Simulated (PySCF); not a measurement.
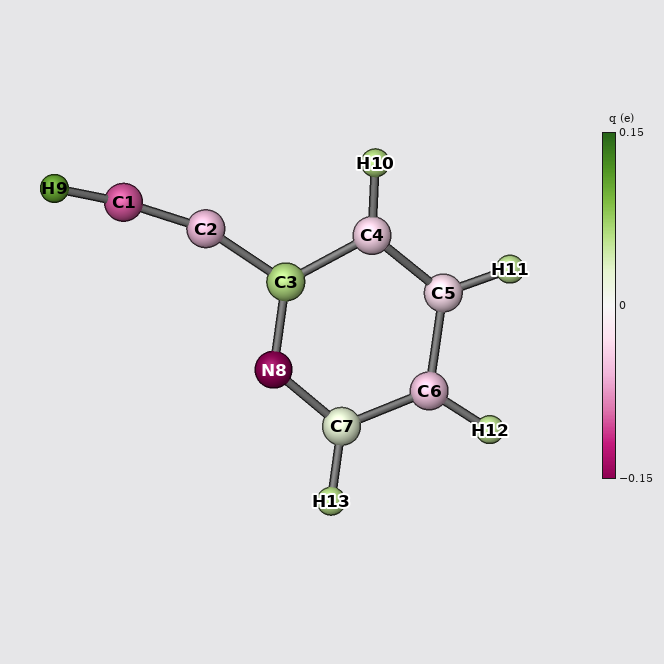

Atoms are coloured by their Hirshfeld charges. Geometry: a distorted geometry made from a computed GFN2-xTB structure, not a minimum. Level of theory: PBE0/pcSseg-1, gas phase (PySCF 2.14.0).

List the Hirshfeld charges.

```csv
atom,value (e)
C1,−0.10
C2,−0.05
C3,0.06
C4,−0.04
C5,−0.03
C6,−0.05
C7,0.03
N8,−0.15
H9,0.10
H10,0.06
H11,0.05
H12,0.05
H13,0.06
```

The PBE0/pcSseg-1 NMR shielding run behind this (13 atoms in its input) took 19 s of wall time on one thread (processor not recorded).
